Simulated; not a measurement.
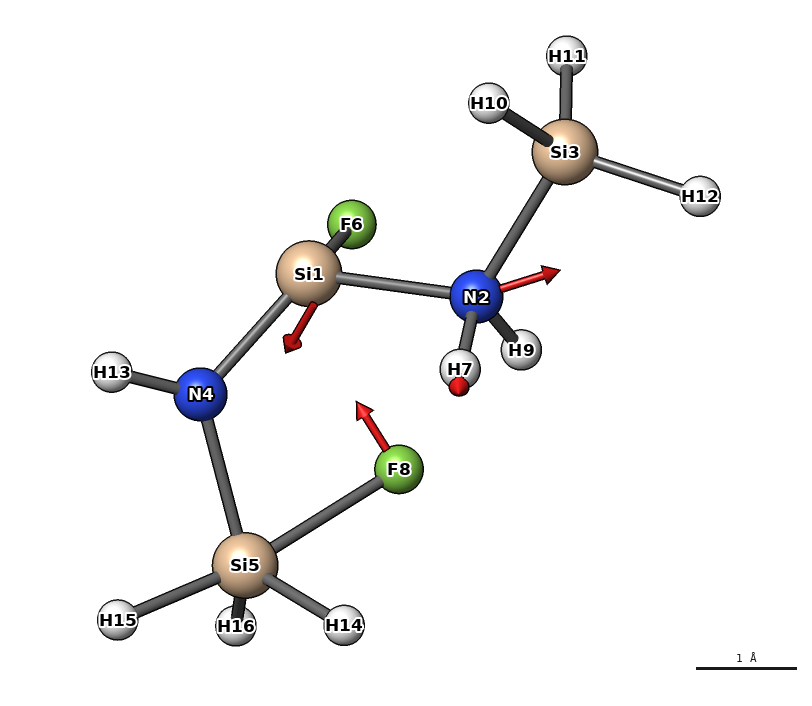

Arrows show the forces on the atoms, 1 Å of arrow for 1 eV/Å; forces under a tenth of the largest aren't drawn. The species is neutral and a spin doublet. Level of theory: PBE0-D4/def2-SVP.

> On which atom is the force largest, and how large is it?

On Si1: 0.72 eV/Å.

> Along which bond is the force strongest?

Si1–N2, now 1.877 Å: the forces push its atoms apart, so a first step downhill lengthens it.

Cost: the PBE0-D4/def2-SVP run behind this (16 atoms in its input) took 80 s (wall time) on one NVIDIA H100 GPU, with 4 threads of AMD EPYC 7R13. The host and GPU were shared, and the program was a development build.
